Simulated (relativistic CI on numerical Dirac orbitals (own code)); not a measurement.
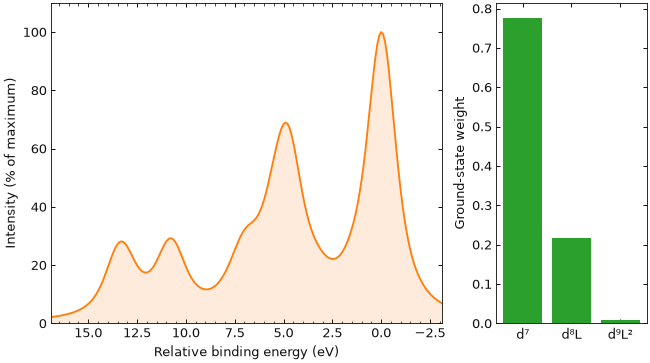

3s photoemission of nominal Ni³⁺ (d⁷) with Δ = 2.3, U_dd = 6.2, U_pd = 6.9, 10Dq = −0.15 (ligand 0), V(eg) = 0.82, V(t2g) = −1.4 eV, final-state hopping scaled by 0.9. Charge-transfer multiplet model of a cubic metal–ligand cluster, up to 2 ligand holes (L), atomic integrals computed for Dirac–Coulomb–Breit ions and scaled by 0.7, 300 K, Voigt broadening (Lorentzian 1.4 eV, Gaussian 0.8 eV). Energies are counted from the highest peak in the lower part of the range.

> What does the figure show?

The main maxima lie at 0.0 eV (100), 4.9 eV (69), 10.8 eV (29) and 13.3 eV (28), heights in % of the largest. The ground state is 78 % d⁷, 22 % d⁸L and 1 % d⁹L², with 7.23 d electrons and S = 1.50.

Known limits: exchange splitting of an s hole is too large without intra-shell correlation.
